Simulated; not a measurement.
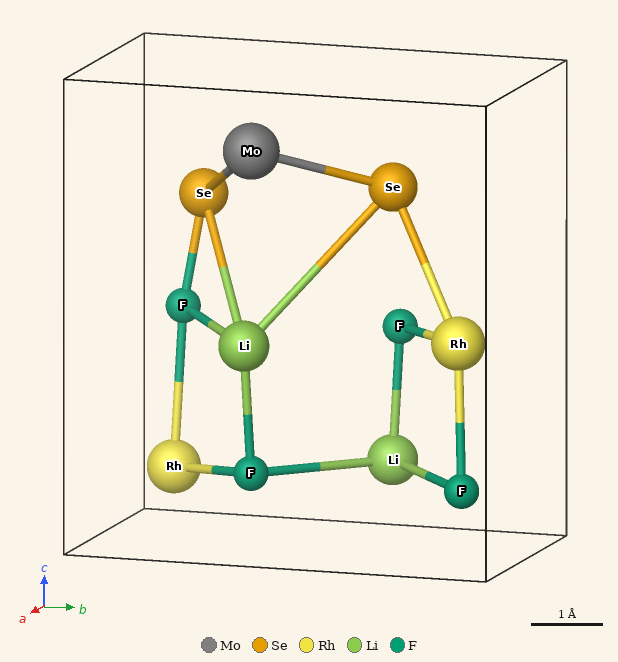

The crystal in a ball-and-stick representation, seen slightly off an axis. The parallelepiped is the cell (the run's own, in a reduced setting).

```
CELL_PARAMETERS angstrom
0.43459 -3.23260 0.00057
-6.16452 0.08815 0.05445
0.06227 0.00933 -6.95042
ATOMIC_POSITIONS crystal
Mo 0.90615 0.42610 0.86424
Se 0.53798 0.69154 0.76805
Se 0.25909 0.19009 0.70030
Rh 0.74641 0.88590 0.47017
Rh 0.34251 0.13548 0.13011
Li 0.80835 0.38979 0.44261
Li 0.27954 0.64159 0.16674
F 0.30230 0.14979 0.46516
F 0.76750 0.39905 0.17158
F 0.27651 0.65889 0.44786
F 0.79931 0.90393 0.16565
```

Electronic-structure method: DFT, PAW plane waves, r2SCAN. Parameters: cutoff 500 eV, k-points about 0.34 Å⁻¹ apart, Methfessel-Paxton smearing of 0.064 eV, collinear spins.

### Describe the magnetic solution.

In the lowest state found: antiferromagnetic (within this cell). Site moments: 1 Rh +1.1 μB and 1 Rh −1.0 μB. The net spin moment of the whole cell is 0.2 μB.

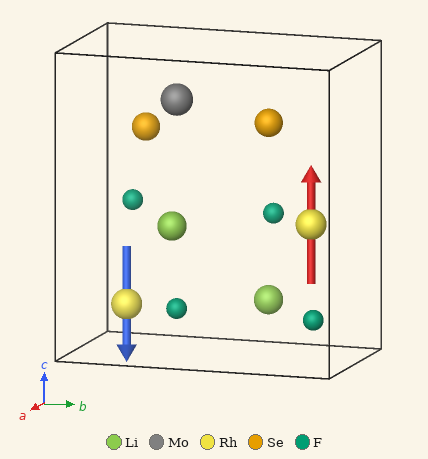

Arrows are the site magnetic moments above 0.25 μB (those induced on non-metal atoms are left out); longer means larger, and red and blue are up and down (without spin-orbit coupling the axis itself is arbitrary).

What is drawn is a stack of two materials, with the atoms shaken; it hasn't been relaxed. The program was used for an electronic-structure calculation on it.

At this level of theory the cell isn't at rest (forces up to 11.1 eV/Å), so its distances can differ from those at equilibrium, the more so the softer the solid, and its magnetic state may change on relaxation.

Run time: the run behind this (11 atoms in its input) took 3.1 min (wall time) on 2 threads (processor not recorded). The program was a development build.
